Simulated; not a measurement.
## Electronic structure of CH₃BS···NH₃ in real space

Input file:

```
crystal:
  periodic: [false, false, false]
  atoms:
    - { symbol: B, position_ang: [-1.071811, 0.429733, 0.010213] }
    - { symbol: "N", position_ang: [1.319187, -0.176841, -1.434498] }
    - { symbol: S, position_ang: [-1.925667, 1.083178, -1.211129] }
    - { symbol: H, position_ang: [0.519163, 0.270255, -1.880018] }
    - { symbol: C, position_ang: [-0.476738, -0.134711, 1.302246] }
    - { symbol: H, position_ang: [1.637957, 0.422759, -0.677572] }
    - { symbol: H, position_ang: [1.010165, -1.063088, -1.039037] }
    - { symbol: H, position_ang: [-0.228385, -1.20424, 1.206244] }
    - { symbol: H, position_ang: [-1.218767, -0.031735, 2.117438] }
    - { symbol: H, position_ang: [0.434895, 0.404589, 1.606112] }
basis:
  gaussian: { orbitals: def2-SVP }
hamiltonian:
  xc: r2scan
  dispersion: d4
relax:
  f_tol: 0.03
  max_steps: 50
output:
  orbitals: {}
```

Run with:

```sh
dft run input.yaml --threads 2 --pin off --max-ram 3072MiB --backend cpu --events-out ev --progress --plain --runs-dir out
```

The fields are those of the relaxed geometry.

Method: RKS r2SCAN-D4/def2-SVP.

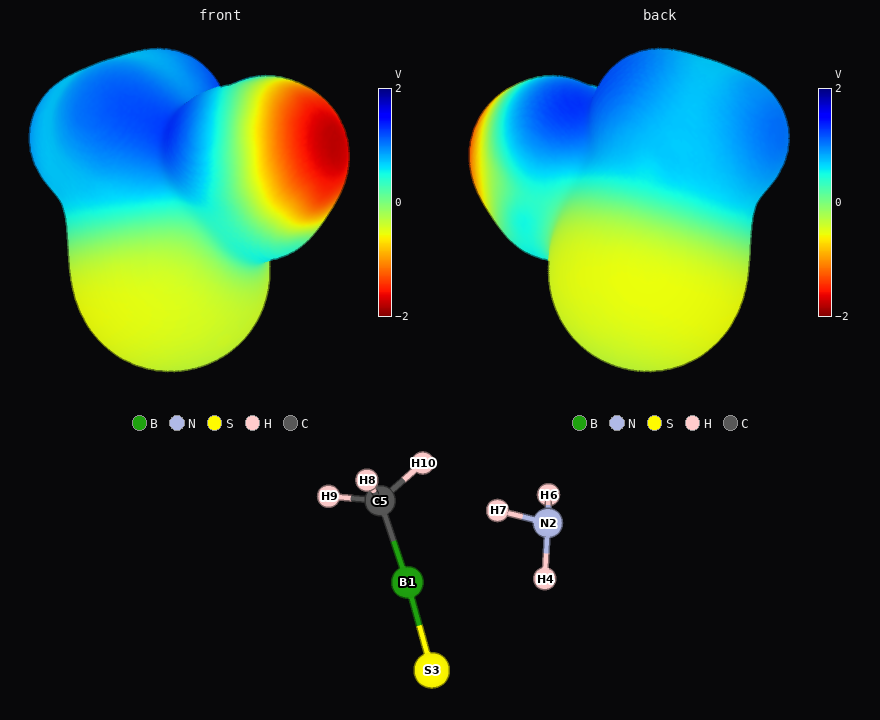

Figure 1. The molecular electrostatic potential painted on the density surface at 0.001 e/bohr³, seen from the front and from behind; red is negative and blue positive. The bare structure is drawn below in the same view.

**Which sites attract a positive test charge, and which a negative one?**

A positive charge is drawn to the negative regions and a negative charge to the positive ones. The most negative region (about −1.7 V) lies over N2, the most positive (about +1.3 V) over H6, H7, H8 and H10. N2 is a likely acceptor of a hydrogen bond.

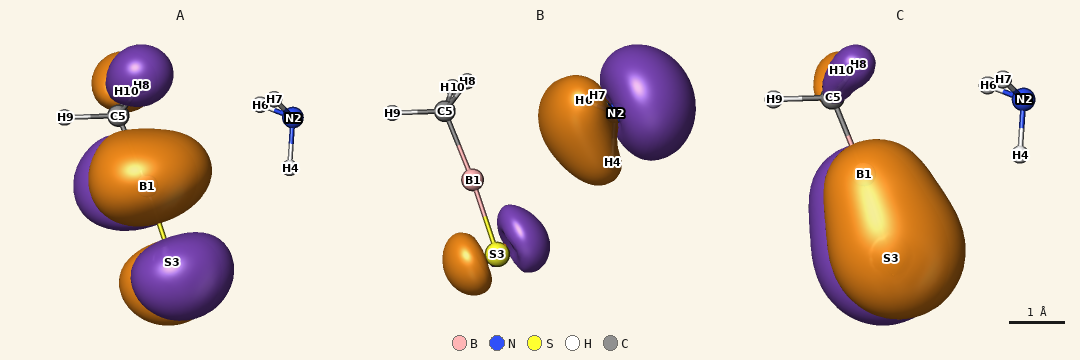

Figure 2. Three frontier orbitals at ±0.1 Å⁻³ᐟ² (orange and purple are the two phases), in no order.

**Which picture is the HOMO−1, the HOMO and the LUMO?**

C is the HOMO−1 (−7.17 eV). By Hirshfeld shares it lies mainly on S3 (about 75 %) and B1 (about 20 %). B is the HOMO (−6.09 eV). It lies mainly on N2 (about 75 %) and S3 (about 5 %); largely a lone pair of N2. A is the LUMO (−1.19 eV). By Hirshfeld shares it lies mainly on B1 (about 45 %), S3 (about 35 %) and C5 (about 10 %); π-antibonding (π*) across B1–S3.

**What is the HOMO–LUMO gap?**

4.90 eV between the orbital energies.

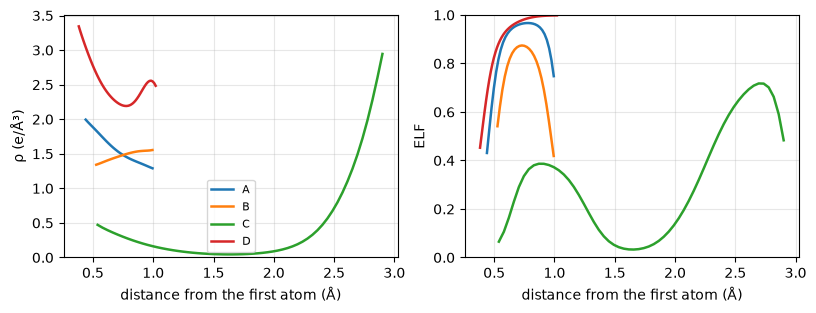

Figure 3. Electron density and ELF along straight lines between neighbouring atoms. The curves leave out the atomic cores.

**Which curve belongs to which contact (B–N, B–S, C–B and N–H)? The first atom named is at distance zero.**

Curve A: C–B (1.53 Å): the density is about 1.5 e/Å³ at the midpoint; the ELF peaks at about 0.95 between the atoms (localised, covalent bonding). Curve B: B–S (1.62 Å): ρ is about 1.5 e/Å³ halfway; the ELF peaks at about 0.85 between the atoms (localised, covalent bonding). Curve C: B1···N2 (3.32 Å): the density falls to about 0.04 e/Å³ on the way; the ELF dips to about 0.05 between them; a weak contact between the two molecules. Curve D: N–H (1.02 Å): ρ at the midpoint is about 2.7 e/Å³; the ELF climbs to about 1 towards the hydrogen, as it does in any bond to H: a covalent bond by its length.

Run time: the r2SCAN-D4/def2-SVP relaxation behind this (10 atoms in its input) took 7.1 s on 2 threads of AMD EPYC 9R45 (Zen 5), with a peak memory of 0.18 GiB. The host was shared with other jobs. The program was a development build.
